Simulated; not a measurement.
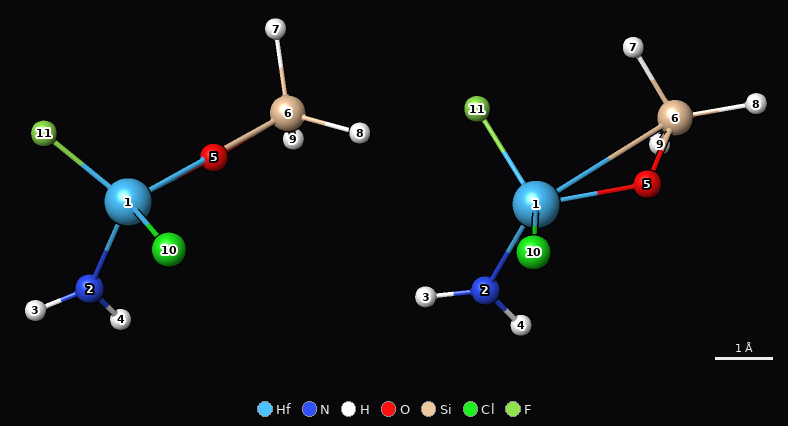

Two geometries of HfSiNH5OClF, drawn at one scale. One is the start of a relaxation, the other its converged end. Style: ball-and-stick. Shown from a free direction.

These are results of an electronic-structure code, RKS PBE/def2-SVP, not measurements. Set-up: no spin polarisation; force threshold 0.02 eV/Å; at most 40 steps.

### Which one is relaxed?

The left one is the relaxed one. The run prepares the start of a later molecular dynamics calculation, from a guessed geometry. The atom that moves furthest after the best rigid fit is O5 (0.94 Å). By element the largest moves are O 0.94 Å, F 0.88 Å, H 0.77 Å, Cl 0.60 Å, Hf 0.26 Å, Si 0.15 Å. Among the contacts that change: Hf1–Si6 3.331 → 3.625 Å, Hf1–N2 2.210 → 2.026 Å, Hf1–Cl10 2.518 → 2.386 Å, Hf1–O5 2.070 → 1.945 Å. Among the angles between lasting bonds that change: Hf1–O5–Si6 125.0° → 175.5°, H3–N2–H4 120.0° → 108.2°, Hf1–N2–H4 120.0° → 126.5°. Over 12 accepted moves (13 points after the start) the energy falls by 22.3 kcal/mol. The largest force component goes from 2.5 to 0.011 eV/Å. The line search rejected the trial step at point 9 of the run, counted from 0. The run took 22 s on 4 threads of Intel(R) Xeon(R) 6975P-C (Granite Rapids) (shared host), peak memory 0.25 GiB.
